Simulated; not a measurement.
**Cr(100) with 4 layers of random Cr-Zn, 2x2: scattering by chemical disorder**

Wanted: resistance against the alloy's length, first Cr(100) with 4 layers of random Cr-Zn, 2x2.

Main program and level: unnamed code; plane-wave DFT, PBE, PAW files; ballistic transport by layer matching (Landauer), zero bias; PAW set soft_1.

## 1. Starting point

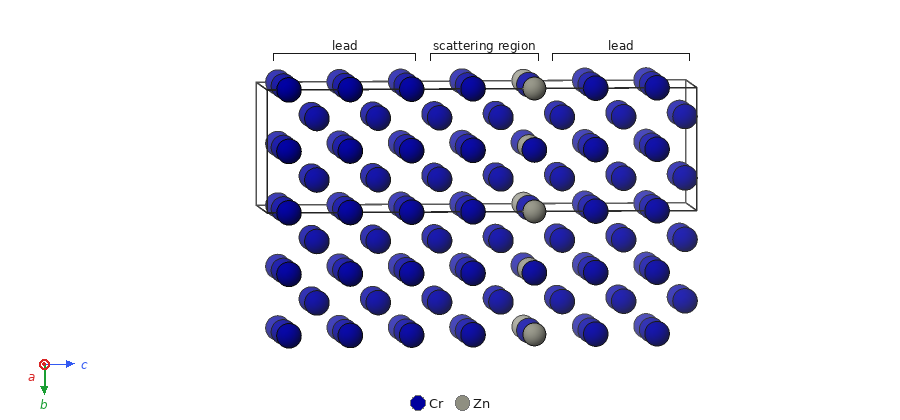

The starting structure, seen from the side, with the c axis across the page (chromium blue, zinc grey). 1×2×1 cells are drawn. Some periodic images of atoms are drawn too.

The cell holds 56 atoms: 54 Cr and 2 Zn. Cell: a = 5.768 Å, b = 5.768 Å, c = 20.187 Å, α = 90.0°, β = 90.0°, γ = 90.0°. It derives from Cr. Regions: lead, 40 atoms (40 Cr); scattering region, 16 atoms (14 Cr and 2 Zn). The structure is stacked along c, and the current runs across the ab planes.

## 2. With 4 alloy layers

In 4 layers a share of 0.125 of the sites is given to Zn at random. The layers about the cell's end stay perfect and serve as the lead. Energies from -0.05 to 0.05 eV in steps of 0.05 eV are too few for the program's thermal sum, so it prints no conductance; for a metal the transmission near the Fermi level serves, at a fraction of the cost.

input.yaml

```yaml
crystal:
  lattice:
    - [5.7678, 0.0, 0.0]
    - [0.0, 5.7678, 0.0]
    - [0.0, 0.0, 20.1873]
  atoms:
    - { symbol: Cr, position: [0.0, 0.0, 0.0357142857] }
    - { symbol: Cr, position: [0.0, 0.5, 0.0357142857] }
    - { symbol: Cr, position: [0.5, 0.0, 0.0357142857] }
    - { symbol: Cr, position: [0.5, 0.5, 0.0357142857] }
    - { symbol: Cr, position: [0.25, 0.25, 0.1071428571] }
    - { symbol: Cr, position: [0.25, 0.75, 0.1071428571] }
    - { symbol: Cr, position: [0.75, 0.25, 0.1071428571] }
    - { symbol: Cr, position: [0.75, 0.75, 0.1071428571] }
    - { symbol: Cr, position: [0.0, 0.0, 0.1785714286] }
    - { symbol: Cr, position: [0.0, 0.5, 0.1785714286] }
    - { symbol: Cr, position: [0.5, 0.0, 0.1785714286] }
    - { symbol: Cr, position: [0.5, 0.5, 0.1785714286] }
    - { symbol: Cr, position: [0.25, 0.25, 0.25] }
    - { symbol: Cr, position: [0.25, 0.75, 0.25] }
    - { symbol: Cr, position: [0.75, 0.25, 0.25] }
    - { symbol: Cr, position: [0.75, 0.75, 0.25] }
    - { symbol: Cr, position: [0.0, 0.0, 0.3214285714] }
    - { symbol: Cr, position: [0.0, 0.5, 0.3214285714] }
    - { symbol: Cr, position: [0.5, 0.0, 0.3214285714] }
    - { symbol: Cr, position: [0.5, 0.5, 0.3214285714] }
    - { symbol: Cr, position: [0.25, 0.25, 0.3928571429] }
    - { symbol: Cr, position: [0.25, 0.75, 0.3928571429] }
    - { symbol: Cr, position: [0.75, 0.25, 0.3928571429] }
    - { symbol: Cr, position: [0.75, 0.75, 0.3928571429] }
    - { symbol: Cr, position: [0.0, 0.0, 0.4642857143] }
    - { symbol: Cr, position: [0.0, 0.5, 0.4642857143] }
    - { symbol: Cr, position: [0.5, 0.0, 0.4642857143] }
    - { symbol: Cr, position: [0.5, 0.5, 0.4642857143] }
    - { symbol: Cr, position: [0.25, 0.25, 0.5357142857] }
    - { symbol: Cr, position: [0.25, 0.75, 0.5357142857] }
    - { symbol: Cr, position: [0.75, 0.25, 0.5357142857] }
    - { symbol: Cr, position: [0.75, 0.75, 0.5357142857] }
    - { symbol: Zn, position: [0.0, 0.0, 0.6071428571] }
    - { symbol: Cr, position: [0.0, 0.5, 0.6071428571] }
    - { symbol: Cr, position: [0.5, 0.0, 0.6071428571] }
    - { symbol: Zn, position: [0.5, 0.5, 0.6071428571] }
    - { symbol: Cr, position: [0.25, 0.25, 0.6785714286] }
    - { symbol: Cr, position: [0.25, 0.75, 0.6785714286] }
    - { symbol: Cr, position: [0.75, 0.25, 0.6785714286] }
    - { symbol: Cr, position: [0.75, 0.75, 0.6785714286] }
    - { symbol: Cr, position: [0.0, 0.0, 0.75] }
    - { symbol: Cr, position: [0.0, 0.5, 0.75] }
    - { symbol: Cr, position: [0.5, 0.0, 0.75] }
    - { symbol: Cr, position: [0.5, 0.5, 0.75] }
    - { symbol: Cr, position: [0.25, 0.25, 0.8214285714] }
    - { symbol: Cr, position: [0.25, 0.75, 0.8214285714] }
    - { symbol: Cr, position: [0.75, 0.25, 0.8214285714] }
    - { symbol: Cr, position: [0.75, 0.75, 0.8214285714] }
    - { symbol: Cr, position: [0.0, 0.0, 0.8928571429] }
    - { symbol: Cr, position: [0.0, 0.5, 0.8928571429] }
    - { symbol: Cr, position: [0.5, 0.0, 0.8928571429] }
    - { symbol: Cr, position: [0.5, 0.5, 0.8928571429] }
    - { symbol: Cr, position: [0.25, 0.25, 0.9642857143] }
    - { symbol: Cr, position: [0.25, 0.75, 0.9642857143] }
    - { symbol: Cr, position: [0.75, 0.25, 0.9642857143] }
    - { symbol: Cr, position: [0.75, 0.75, 0.9642857143] }
kpoints:
  mp_grid: { grid: [4, 4, 1] }
hamiltonian:
  xc: pbe
  pseudopotentials: { kind: paw, paw: { folder: soft_1 } }
scf:
  occupations: { method: fermi_dirac, width: 0.1 }
output:
  transmission: { leads: [[0, 4]], kmesh: [8, 8], e_range: [-0.05, 0.05], de: 0.05 }
  write_potential: true
  write_density: true
  volumetric_format: npy
```

Command:

```bash
> dft run input.yaml --threads 4 --pin off --max-ram 15360MiB --backend cpu --events-out ev --progress --plain --runs-dir out
```

Numbers of over 12 decimals in the logs are rounded to 6 here.

Output:

```text
Engine: dft, aarch64-unknown-linux-gnu
Pseudopotentials: kind: paw
Pseudopotential: Cr, paw, valence charge 14, recommended cutoff 420 eV (normal), soft_1/Cr.paw
Pseudopotential: Zn, paw, valence charge 12, recommended cutoff 420 eV (normal), soft_1/Zn.paw
Functional definition: PBE
  parameter kappa = 0.804
  parameter beta = 0.066725
  exchange = pbe_x(kappa = kappa, mu = beta*pi^2/3)
  correlation = pbe_c(beta = beta)
Crystal: 56 atoms, lattice volume = 671.581 Å³
Basis set: ecut = 420 eV, 13135 PW (Γ)
Bands: 468, of which v1, the nominal top of the filled ones, is band 390 counted from 1 (389 counted from 0)
Symmetry: 32 space group operations
Space group: P4/mmm (ITA 123), of the structure as read, at distance tolerance 8.8e-5 Å
k-points: 6 of 16
Non-local potential: Cr, projectors of the file, l = 0: 3, l = 1: 2, l = 2: 3, l = 3: 1
Non-local potential: Zn, projectors of the file, l = 0: 2, l = 1: 2, l = 2: 3, l = 3: 1
PAW form: soft (Blöchl's): semilocal exchange-correlation on the pseudo side does not see the compensation charge
PAW one-centre angular grid: Cr, 590 points (default); XC on 64 Gauss nodes
PAW one-centre angular grid: Zn, 590 points (default); XC on 64 Gauss nodes
Initial density: superposition of atomic densities (chi_scale 0.1, normalization cell, long waves kept (reshape's long-wave potential 0.03 eV rms))
Initial wavefunctions: pseudopotential atomic-orbital guess
Functional: x = pbe(κ = 0.804, μ = 0.219515), c = pbe(β = 0.066725)
SCF iter   1: F=—  HF=-189127.083962 eV  |F-HF|=—  |Δ(HF+E_count)|=         —  Δρ=2.45e-1  dr2=3.35e2  ethr=3.10e-3  ⟨swp⟩=4.8  Hψ=9341  notcnv=0
preconditioner: auto → Kerker (q_TF=auto, 2.797 Å⁻¹)  [metal: Δε(μ)=0.026 eV  Ē_g=4.574 eV  σ=0.100 eV  W_gap=0.06  n_scr=260 (ndim 8)  ℏωp=26.7 eV  f_vac=0.000  D(μ)=32.95/eV (n_scr^D=294)]
SCF iter   2: F=—  HF=-189040.705235 eV  |F-HF|=—  |Δ(HF+E_count)|=    8.64e1  Δρ=6.18e-2  dr2=2.17e1  ethr=3.10e-3  ⟨swp⟩=4.8  Hψ=8519  notcnv=0
SCF iter   3: F=—  HF=-189034.071504 eV  |F-HF|=—  |Δ(HF+E_count)|=    6.63e0  Δρ=2.88e-2  dr2=5.13e0  ethr=2.78e-3  ⟨swp⟩=2.0  Hψ=3884  notcnv=0
SCF iter   4: F=—  HF=-189033.532907 eV  |F-HF|=—  |Δ(HF+E_count)|=   5.39e-1  Δρ=9.70e-3  dr2=5.09e-1  ethr=6.58e-4  ⟨swp⟩=2.8  Hψ=4324  notcnv=0
SCF iter   5: F=—  HF=-189033.599163 eV  |F-HF|=—  |Δ(HF+E_count)|=   6.63e-2  Δρ=5.90e-3  dr2=3.51e-1  ethr=6.52e-5  ⟨swp⟩=2.0  Hψ=4741  notcnv=0
SCF iter   6: F=—  HF=-189033.527536 eV  |F-HF|=—  |Δ(HF+E_count)|=   7.16e-2  Δρ=1.58e-3  dr2=3.90e-2  ethr=4.50e-5  ⟨swp⟩=2.0  Hψ=3918  notcnv=0
SCF iter   7: F=—  HF=-189033.528853 eV  |F-HF|=—  |Δ(HF+E_count)|=   1.32e-3  Δρ=9.66e-4  dr2=5.74e-3  ethr=5.00e-6  ⟨swp⟩=2.0  Hψ=4306  notcnv=0
SCF iter   8: F=—  HF=-189033.527607 eV  |F-HF|=—  |Δ(HF+E_count)|=   1.25e-3  Δρ=1.60e-4  dr2=3.81e-4  ethr=7.35e-7  ⟨swp⟩=2.0  Hψ=3861  notcnv=0
SCF iter   9: F=—  HF=-189033.527568 eV  |F-HF|=—  |Δ(HF+E_count)|=   3.87e-5  Δρ=6.54e-5  dr2=4.43e-5  ethr=4.88e-8  ⟨swp⟩=2.0  Hψ=3845  notcnv=0
SCF iter  10: F=—  HF=-189033.527436 eV  |F-HF|=—  |Δ(HF+E_count)|=   1.32e-4  Δρ=1.30e-5  dr2=1.61e-6  ethr=5.68e-9  ⟨swp⟩=2.0  Hψ=3853  notcnv=0
SCF iter  11: F=—  HF=-189033.527437 eV  |F-HF|=—  |Δ(HF+E_count)|=   1.86e-7  Δρ=5.72e-6  dr2=1.63e-7  ethr=2.07e-10  ⟨swp⟩=2.2  Hψ=4087  notcnv=0
SCF iter  12: F=—  HF=-189033.527437 eV  |F-HF|=—  |Δ(HF+E_count)|=   4.05e-8  Δρ=3.18e-6  dr2=1.66e-7  ethr=1.28e-11  ⟨swp⟩=6.8  Hψ=7407  notcnv=0
SCF iter  13: F=-189033.527437 eV  HF=-189033.527437 eV  |F-HF|=9.11e-9  |Δ(HF+E_count)|=   9.95e-9  Δρ=9.15e-7  dr2=9.32e-9  ethr=1.28e-11  ⟨swp⟩=1.0  Hψ=6580  notcnv=0
SCF 1 converged in 13 iterations: F = -189033.527437 eV  dr2 = 9.32e-9
  greatest PAW one-centre occupation: 1.000 electrons in one spin orbital (limit 2), on the Cr atom at site 47 (counted from 0), in its partial waves of l = 0
transmission: 42 of 390 steps passed
transmission: 78 of 390 steps passed
[...]
transmission: 390 of 390 steps passed
SCF converged after 13 iterations
Free energy (F): -189033.527437 eV
Harris-Foulkes:  -189033.527437 eV  (|F-HF|=9.11e-9)
Internal energy: -189031.926351 eV  (E = F + TS)
E sigma→0 (E₀):  -189032.726894 eV
Entropy (-TS):   -1.601086 eV (-28.591 meV/atom)
Fermi energy:    18.390600 eV
--- Per-component energies (eV) ---
  E_band       = -8238.309538
  E_kinetic    = 16621.988280
  E_local      = -64406.135769  (includes V_loc(G=0)·N_el)
  E_nonlocal   = 3884.325598
  E_hartree    = 29557.397098
  E_xc         = -6430.303783
  E_vxc        = -8088.174850  (∫ρ·V_xc dr)
  E_paw        = -69571.882470  (= ΣΔE_a)
  E_vpaw       = -15365.136615  (= ΣTr[D̂ρ^β])
  E_aug_tail   = 0.047305  (compensation charges beyond the density's cutoff)
  E_ewald      = -98687.362610
  E_smearing   = -1.601086  (= −TS)
  E_closure    = -0.000000  (closes the sum)
  Σ components = -189033.527437   (vs F -189033.527437, Δ=0.00e0)
--- Band table (eV; the first three rows and the last of 6) ---
  k-point 0: bands = [... 386 lower, 18.4057, 18.4304, 18.4304, 18.4695, 18.4712, 18.5014, 18.5014, 18.5426, ... 74 higher]
  k-point 1: bands = [... 386 lower, 18.2635, 18.3027, 18.3279, 18.3469, 18.3628, 18.4255, 18.4358, 18.4470, ... 74 higher]
  k-point 2: bands = [... 386 lower, 18.3091, 18.3091, 18.3379, 18.3379, 18.6318, 18.6318, 18.6960, 18.6960, ... 74 higher]
  k-point 5: bands = [... 386 lower, 17.9729, 17.9729, 18.3959, 18.3959, 18.4685, 18.4685, 18.5769, 18.5769, ... 74 higher]
--- Transmission ---
  basis      : 293 plane waves across, 26 finite elements along
  points     : 15, standing for a mesh of 8 x 8
  energies   : 3 from -0.050000 to 0.050000 eV about the Fermi level, 0.050000 eV apart; the leads are filled to 0.000000 eV, and channels, transmission and decay are at 0.000000 eV
  crystal 0  : Cr4, at the sites [0, 4], period 1.4420 Å, over 18.75 Å; its Hamiltonian steps by up to 5.7 meV
    offset         : up to 0.0000 Å between an atom of the period and one for which it stands
    channels       : 5.468750e0 a spin
    conductance    : none, the energies end too early or step too widely for 300 K: set another output.transmission.e_range or a lower de, or, where they end at an eighth of basis.ecutwfc, a higher one
    slowest decay  : 0.0320 /Å at (0.5000, 0.3750)
  junction   : crystal 0 to crystal 0, 2.19 to 20.93 Å
    transmission   : 2.220380e0 a spin
    conductance    : none, the energies end too early or step too widely for 300 K: set another output.transmission.e_range or a lower de, or, where they end at an eighth of basis.ecutwfc, a higher one
```

The job ended after 5.1 min (4 threads of Arm Neoverse V1, shared host; peak memory 6.4 GiB; 18 min of CPU time).

This run has no spin polarisation, although Cr can carry a moment.

Numbers from this step:

| Quantity | Value |
| --- | --- |
| free energy | -189033.5274 eV |
| energy at zero smearing | -189032.7269 eV |
| Fermi energy | 18.39 eV |
| cell area | 33.27 Å² |
| transmission per spin nearest the Fermi level | 2.220 |
| open channels per spin nearest the Fermi level | 5.469 |
| step of the lead's potential | 5.7 meV |

Per spin. Transmission, zone mean against energy, zero at the Fermi level:

```tsv
energy (eV)	transmission, zone mean
-0.0500	1.96
0.0000	2.22
0.0500	2.13
```

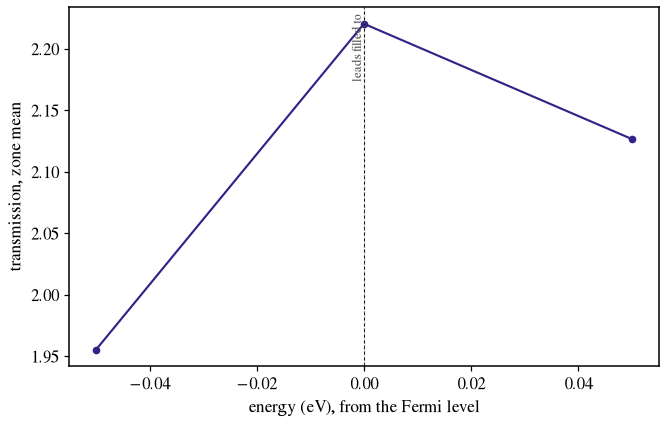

Transmission, zone mean, plotted against energy.

Per spin. The open channels, zone mean, lead by energy, zero at the Fermi level:

```tsv
energy (eV)	open channels, zone mean, lead
-0.0500	4.72
0.0000	5.47
0.0500	5.41
```

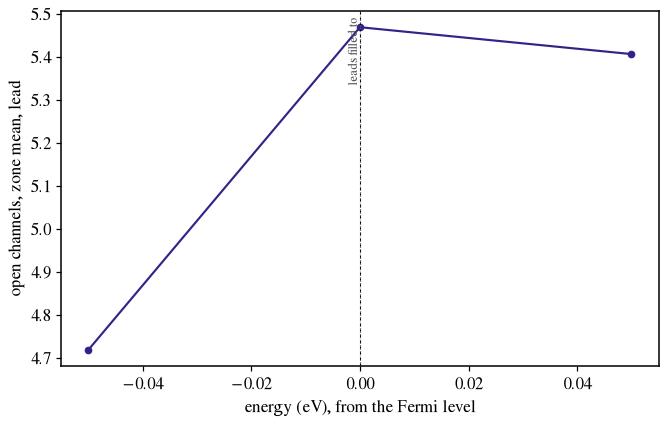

Open channels, zone mean, lead against energy.

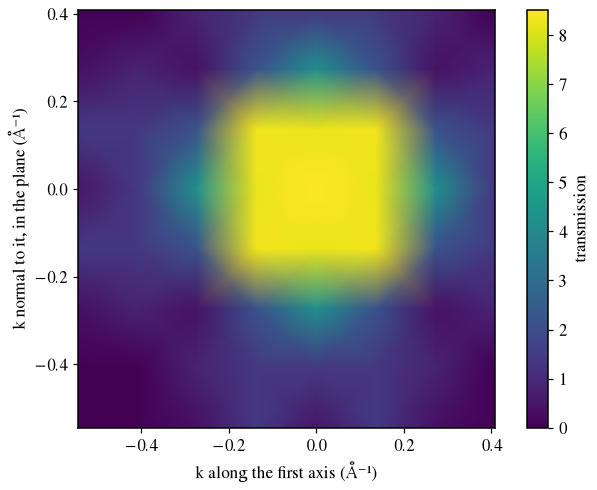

Transmission over k1 and k2. At 0.0000 eV from the Fermi level.

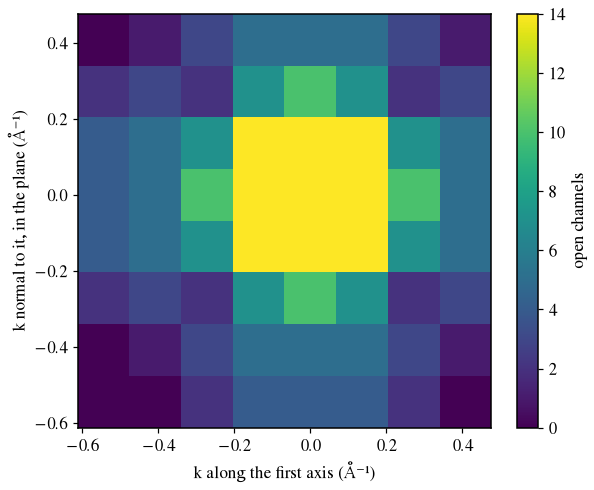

Open channels over k1 and k2. At 0.0000 eV from the Fermi level.

Over the solved energies the transmission per spin lies between 1.96 and 2.22, out of 5.20 channels of the lead on average (up to 5.47).

(Continued in part 2 of 2.)

[Logs are printed without paths, hosts, clocks, repeated set-up lines and the standing remarks that a program may print on its own settings, such as how far it seeks lower states.]

[Hosts, paths, dates, database ids (printed as entryN), source tags and the programs' standing remarks are cut or masked in the printed files.]
